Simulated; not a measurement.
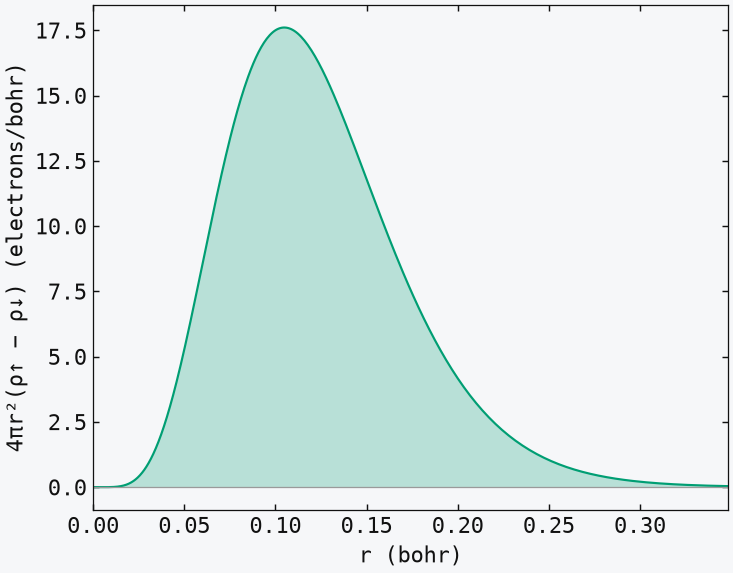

System: Pu⁷⁴⁺ (Z = 94, 20 electrons), configuration [Ar] 3d2 (high spin). Theory: scalar-relativistic Kohn-Sham, SOGGA, spin-polarised, spherical densities, finite nucleus (computed with the in-house radial solver).

The plot shows the radial spin density.

### Read the plot.

The curve integrates to 2 unpaired electrons, held by 3d (+2). Its largest value, 17.6 electrons/bohr, lies near r = 0.11 bohr. Regions of the opposite sign are negligible.

Time and hardware: the run behind this needed 0.14 s (wall time) on one thread (processor not recorded).
